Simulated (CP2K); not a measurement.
**HF/3-21G run of C2H5NO (Acetaldoxime)**

What is the vertical ionisation energy of C2H5NO (Acetaldoxime) at HF/3-21G? 

The results are computed with CP2K 2026.2.

5 further runs of the same task are left out: 4 that didn't finish, 1 set aside as unsound or not needed.

### Step 1. Starting point

C2H5NO: 9 atoms, total charge 0, spin state singlet. As SMILES, `C/C=N/O`. The shape is that of a PBE0-D4/def2-TZVP optimisation. This is one conformer, not always the lowest.

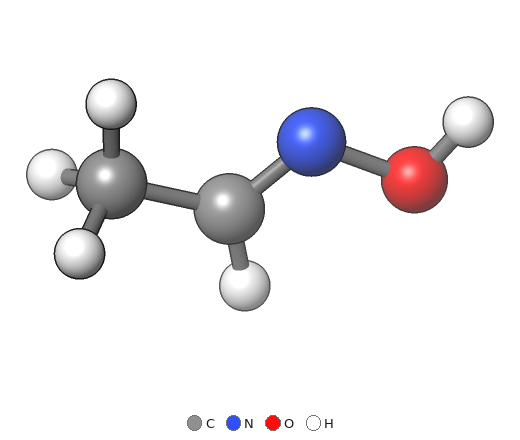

Viewed from a chosen angle; carbon grey, nitrogen blue, oxygen red, hydrogen white.

### Step 2. A single-point energy at HF/3-21G

Input file molecule.xyz:

```xyz
9

C     -0.999280     0.587920     0.688160
C     -0.158930    -0.219510    -0.230580
N      1.101880    -0.122630    -0.187900
O      1.712900    -0.949740    -1.116540
H     -1.619700    -0.060530     1.313900
H     -0.373670     1.207730     1.329990
H     -1.679180     1.232480     0.123170
H     -0.631750    -0.898110    -0.944170
H      2.647720    -0.777630    -0.976020
```

Input file job.inp:

```
&GLOBAL
  PROJECT job
  RUN_TYPE ENERGY
  PRINT_LEVEL MEDIUM
&END GLOBAL
&FORCE_EVAL
  METHOD QS
  &DFT
    BASIS_SET_FILE_NAME ./3_21g.basis
    POTENTIAL_FILE_NAME POTENTIAL
    CHARGE 0
    MULTIPLICITY 1
    &QS
      METHOD GAPW
      EPS_DEFAULT 1.0E-10
    &END QS
    &MGRID
      CUTOFF 280
      REL_CUTOFF 50
      NGRIDS 4
    &END MGRID
    &POISSON
      PERIODIC NONE
      POISSON_SOLVER MULTIPOLE
    &END POISSON
    &SCF
      SCF_GUESS ATOMIC
      EPS_SCF 1.0E-07
      MAX_SCF 100
      ADDED_MOS 5
      &DIAGONALIZATION
        ALGORITHM STANDARD
      &END DIAGONALIZATION
      &MIXING
        METHOD DIRECT_P_MIXING
        ALPHA 0.4
      &END MIXING
    &END SCF
    &XC
      &XC_FUNCTIONAL NONE
      &END XC_FUNCTIONAL
      &HF
        FRACTION 1
        &SCREENING
          EPS_SCHWARZ 1.0E-10
          SCREEN_ON_INITIAL_P F
        &END SCREENING
        &INTERACTION_POTENTIAL
          POTENTIAL_TYPE COULOMB
        &END INTERACTION_POTENTIAL
        &MEMORY
          MAX_MEMORY 1050
        &END MEMORY
      &END HF
    &END XC
    &PRINT
      &MOMENTS
        PERIODIC F
        REFERENCE COM
        MAX_MOMENT 1
      &END MOMENTS
      &MO ON
        ENERGIES T
        OCCUPATION_NUMBERS T
        NDIGITS 6
        &EACH
          QS_SCF 0
        &END EACH
        ADD_LAST NUMERIC
      &END MO
      &LOWDIN ON
      &END LOWDIN
      &HIRSHFELD OFF
      &END HIRSHFELD
    &END PRINT
  &END DFT
  &SUBSYS
    ! vacuum box
    &CELL
      ABC [angstrom] 11.3 9.2 9.4
      PERIODIC NONE
    &END CELL
    &TOPOLOGY
      COORD_FILE_NAME molecule.xyz
      COORD_FILE_FORMAT XYZ
      &CENTER_COORDINATES
      &END CENTER_COORDINATES
    &END TOPOLOGY
    &KIND C
      BASIS_SET 3-21G
      POTENTIAL ALL
      LEBEDEV_GRID 194
      RADIAL_GRID 100
    &END KIND
    &KIND N
      BASIS_SET 3-21G
      POTENTIAL ALL
      LEBEDEV_GRID 194
      RADIAL_GRID 100
    &END KIND
    &KIND O
      BASIS_SET 3-21G
      POTENTIAL ALL
      LEBEDEV_GRID 194
      RADIAL_GRID 100
    &END KIND
    &KIND H
      BASIS_SET 3-21G
      POTENTIAL ALL
      LEBEDEV_GRID 194
      RADIAL_GRID 100
    &END KIND
  &END SUBSYS
&END FORCE_EVAL
```

Started as:

```sh
$ OMP_NUM_THREADS=1 cp2k.psmp -i job.inp > job.out 2>&1
```

What it wrote:

```text
CP2K| version string:                                       CP2K version 2026.2
[...]
 GLOBAL| Method name                                                        CP2K
[...]
 GLOBAL| Run type                                                         ENERGY
[...]
 DFT| Spin restricted Kohn-Sham (RKS) calculation                            RKS
 DFT| Multiplicity                                                             1
[...]
 DFT| Charge                                                                   0
[...]
 QS| Method:                                                                GAPW
[...]
 QS| Density cutoff [a.u.]:                                                140.0
[...]
 QS| Relative density cutoff [a.u.]:                                        25.0
[...]
                             - Atoms:                                          9
[...]
                             - Spherical basis functions:                     46
[...]
 Number of electrons:                                                         32
[...]
     1 P_Mix/Diag. 0.40E+00    0.6     0.65778533      -207.9099356078 -2.08E+02
[...]
    18 DIIS/Diag.  0.15E-06    0.2     0.00000003      -206.7216506190 -1.71E-13
  *** SCF run converged in    18 steps ***
[...]
  Overlap energy of the core charge distribution:               0.00000581878455
  Self energy of the core charge distribution:               -185.98756000350252
  Core Hamiltonian energy:                                    -25.19115089441610
  Hartree energy:                                              63.07128999904540
  Exchange-correlation energy:                                  0.00000000000000
  Hartree-Fock Exchange energy:                               -26.85956955258488
[...]
                     Mulliken Population Analysis
 #  Atom  Element  Kind  Atomic population                           Net charge
       1     C        1          6.653744                             -0.653744
       2     C        1          5.883648                              0.116352
       3     N        2          7.249505                             -0.249505
       4     O        3          8.552858                             -0.552858
       5     H        4          0.778324                              0.221676
       6     H        4          0.756389                              0.243611
       7     H        4          0.778319                              0.221681
       8     H        4          0.759835                              0.240165
       9     H        4          0.587379                              0.412621
 # Total charge                             32.000000                  0.000000
[...]
  Dipole moment [Debye]
    X= -0.6251422E+00 Y=  0.3131581E+00 Z=  0.3707972E+00  Total=      0.7914299
 ENERGY| Total FORCE_EVAL ( QS ) energy [hartree]           -206.721650619047438
[...]
```

It took 5.1 s on 1 thread of Arm Neoverse V2, shared host; peak memory 0.51 GiB.

### Step 3. The doublet cation at the same level

molecule.xyz is that of step 2.

Input file job.inp:

```
&global
    project_name job
    run_type ENERGY
    print_level MEDIUM
&end global

&force_eval
    method QUICKSTEP
    &dft
        basis_set_file_name ./3_21g.basis
        potential_file_name POTENTIAL
        charge 1
        multiplicity 2
        unrestricted_kohn_sham T
        &qs
            method GAPW
            eps_default 1.0E-10
        &end qs
        # plane-wave cutoff in Ry
        &mgrid
            cutoff 280
            rel_cutoff 50
            ngrids 4
        &end mgrid
        &poisson
            periodic NONE
            poisson_solver MULTIPOLE
        &end poisson
        # self-consistent field
        &scf
            scf_guess ATOMIC
            eps_scf 1.0E-07
            max_scf 80
            added_mos 5
            &diagonalization
                algorithm STANDARD
            &end diagonalization
            &mixing
                method DIRECT_P_MIXING
                alpha 0.4
            &end mixing
        &end scf
        &xc
            &xc_functional NONE
            &end xc_functional
            &hf
                fraction 1
                &screening
                    eps_schwarz 1.0E-10
                    screen_on_initial_p F
                &end screening
                &interaction_potential
                    potential_type COULOMB
                &end interaction_potential
                &memory
                    max_memory 1050
                &end memory
            &end hf
        &end xc
        &print
            &moments
                periodic F
                reference COM
                max_moment 1
            &end moments
            &mo ON
                energies T
                occupation_numbers T
                ndigits 6
                &each
                    qs_scf 0
                &end each
                add_last NUMERIC
            &end mo
            &lowdin ON
            &end lowdin
            &hirshfeld OFF
            &end hirshfeld
        &end print
    &end dft
    # atoms, cell and kinds
    &subsys
        # box in angstrom
        &cell
            abc [angstrom] 11.3 9.2 9.4
            periodic NONE
        &end cell
        &topology
            coord_file_name molecule.xyz
            coord_file_format XYZ
            &center_coordinates
            &end center_coordinates
        &end topology
        &kind C
            basis_set 3-21G
            potential ALL
            lebedev_grid 194
            radial_grid 100
        &end kind
        &kind N
            basis_set 3-21G
            potential ALL
            lebedev_grid 194
            radial_grid 100
        &end kind
        &kind O
            basis_set 3-21G
            potential ALL
            lebedev_grid 194
            radial_grid 100
        &end kind
        &kind H
            basis_set 3-21G
            potential ALL
            lebedev_grid 194
            radial_grid 100
        &end kind
    &end subsys
&end force_eval
```

Started as:

```sh
$ OMP_NUM_THREADS=1 cp2k.psmp -i job.inp -o job.out
```

What it wrote, shortened:

```text
CP2K| version string:                                       CP2K version 2026.2
[...]
 GLOBAL| Method name                                                        CP2K
[...]
 GLOBAL| Run type                                                         ENERGY
[...]
 DFT| Spin unrestricted (spin-polarized) Kohn-Sham calculation               UKS
 DFT| Multiplicity                                                             2
[...]
 DFT| Charge                                                                   1
[...]
 QS| Method:                                                                GAPW
[...]
 QS| Density cutoff [a.u.]:                                                140.0
[...]
 QS| Relative density cutoff [a.u.]:                                        25.0
[...]
                             - Atoms:                                          9
[...]
                             - Spherical basis functions:                     46
[...]
 Number of electrons:                                                         16
[...]
     1 P_Mix/Diag. 0.40E+00    0.7     0.28508094      -203.4151642522 -2.03E+02
[...]
    43 DIIS/Diag.  0.46E-06    0.3     0.00000003      -206.3940098478  4.83E-13
  *** SCF run converged in    43 steps ***
[...]
  Overlap energy of the core charge distribution:               0.00000581878455
  Self energy of the core charge distribution:               -185.98756000350252
  Core Hamiltonian energy:                                    -25.74552181215453
  Hartree energy:                                              63.64567437431622
  Exchange-correlation energy:                                  0.00000000000000
  Hartree-Fock Exchange energy:                               -26.48559636719038
[...]
  Ideal and single determinant S**2 :                    0.750000       0.781764
[...]
                     Mulliken Population Analysis
 #  Atom  Element  Kind  Atomic population (alpha,beta) Net charge  Spin moment
       1     C        1         3.319871     3.381292    -0.701163    -0.061421
       2     C        1         3.046170     2.711771     0.242059     0.334400
[...]
  Dipole moment [Debye]
    X=  0.5460033E+00 Y= -0.8915051E+00 Z= -0.9952554E+00  Total=      1.4434106
 ENERGY| Total FORCE_EVAL ( QS ) energy [hartree]           -206.394009847754035
[...]
```

Run time: 16 s. Hardware: 1 thread of Arm Neoverse V2, shared host; peak memory 0.54 GiB.

### Step 4. Outcome

At HF/3-21G:

| quantity | value |
| --- | --- |
| singlet C2H5NO: total energy | -206.72165 Eh |
| singlet C2H5NO: dipole moment | 0.79 D |
| singlet C2H5NO: HOMO energy | -10.28 eV |
| singlet C2H5NO: LUMO energy | 4.97 eV |
| singlet C2H5NO: HOMO–LUMO gap | 15.25 eV |
| doublet cation: total energy | -206.39401 Eh |
| doublet cation: HOMO energy (highest over α and β) | -18.91 eV |
| doublet cation: LUMO energy (lowest over α and β) | -6.98 eV |
| doublet cation: ⟨S²⟩ | 0.782 |
| vertical ionisation energy (to the doublet cation) | 8.916 eV |

Removing an electron at fixed nuclei costs 8.92 eV (206 kcal/mol). The negative HOMO energy of the first species, 10.28 eV, lies 1.37 eV above that difference.
